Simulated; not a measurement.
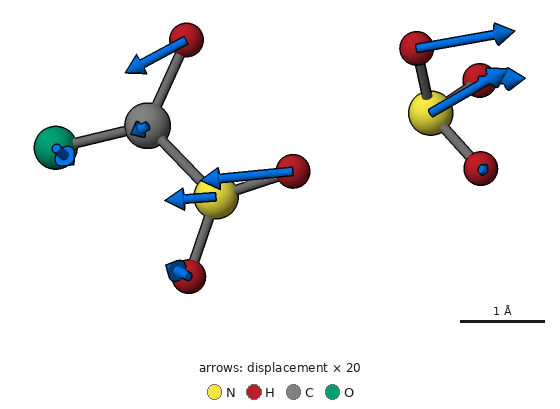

A relaxation of CH6N2O. The starting structure is drawn; blue arrows show the displacements, magnified 20 times. The two geometries are superimposed by the best rigid fit.

A ball-and-stick model, seen at a tilt.

Level of theory: RKS PBE0-D4/def2-TZVP. Settings: force threshold 0.005 eV/Å; at most 200 steps.

What did the optimiser do to the structure, and how much energy did it gain?

Answer. The atom that moves furthest after the best rigid fit is an H atom (0.063 Å). By element the largest moves are H 0.063 Å, N 0.058 Å, O 0.023 Å, C 0.013 Å. Among the contacts that change: C–H 1.133 → 1.109 Å, H–N 1.042 → 1.018 Å, H–N 1.022 → 1.006 Å, C–O 1.225 → 1.211 Å. After 6 geometry steps the energy has fallen by 1.42 kcal/mol. Largest force component: 1.3 eV/Å at the start, 0.002 eV/Å at the end. The run took 7.5 s on 4 threads of Intel Xeon 6975P-C, with other jobs on the host.
